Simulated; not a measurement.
# AlNH (sextet): trial inputs and their diagnosis

1 input is run for AlNH (sextet) as typed; the log has to tell whether the result can be used and what must change.

Program: an electronic-structure code, Gaussian basis. Level of theory: the settings change from run to run. These are calculated values, not measurements.

18 further runs of the same task are left out: 3 for a known fault of the program, 5 that didn't finish, 10 set aside as unsound or not needed.

## 1. The geometry

The geometry is a PBE0/def2-TZVP stationary point (not a proven minimum) of the parent state, kept for this charge and spin.

3 atoms, charge 0, spin multiplicity 6.

Atoms are counted from 1 here; the program's logs count them from 0.

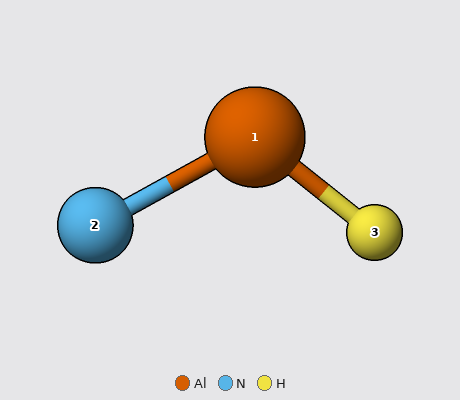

The geometry (aluminium orange, nitrogen blue, hydrogen yellow); atoms are numbered from 1 in the order of the file.

## 2. Attempt 1

Input file in.yaml:

```yaml
crystal:
  periodic: [false, false, false]
  atoms:
    - {symbol: Al, position_ang: [0.000000, -0.104664, 0.617425]}
    - {symbol: N, position_ang: [0.000000, 0.107524, -1.289743]}
    - {symbol: H, position_ang: [0.000000, 1.307572, 1.394905]}
basis:
  gaussian: {orbitals: 6-31G}
correlation: {method: fic_mrcisd_q, electrons: outside_noble_gas, active_space: {window: {electrons: 7, orbitals: 7}}}
magnetization: {spin_polarized: true, initial_magnetization: 5}
```

The run is started by

```console
dft run in.yaml --threads 1 --pin off --events-out ev --progress --plain --max-ram 2393MiB
```

The log of the run:

```text
Error: invalid value for `correlation.active_space`: it starts from restricted Hartree–Fock orbitals; set hamiltonian.xc: hf without magnetization.spin_polarized
```

Wall time 0.03 s (1 thread of Arm Neoverse V2, shared host).

**Diagnosis.** The run was refused. An active space is asked on unrestricted orbitals. To mend it, drop spin_polarized: true.

## 3. Summary

```csv
attempt,level,ended,cause,time
1,"MRCISD+Q(7,7)/6-31G",refused,an active space is asked on unrestricted orbitals,0.03 s
```

1 refused.
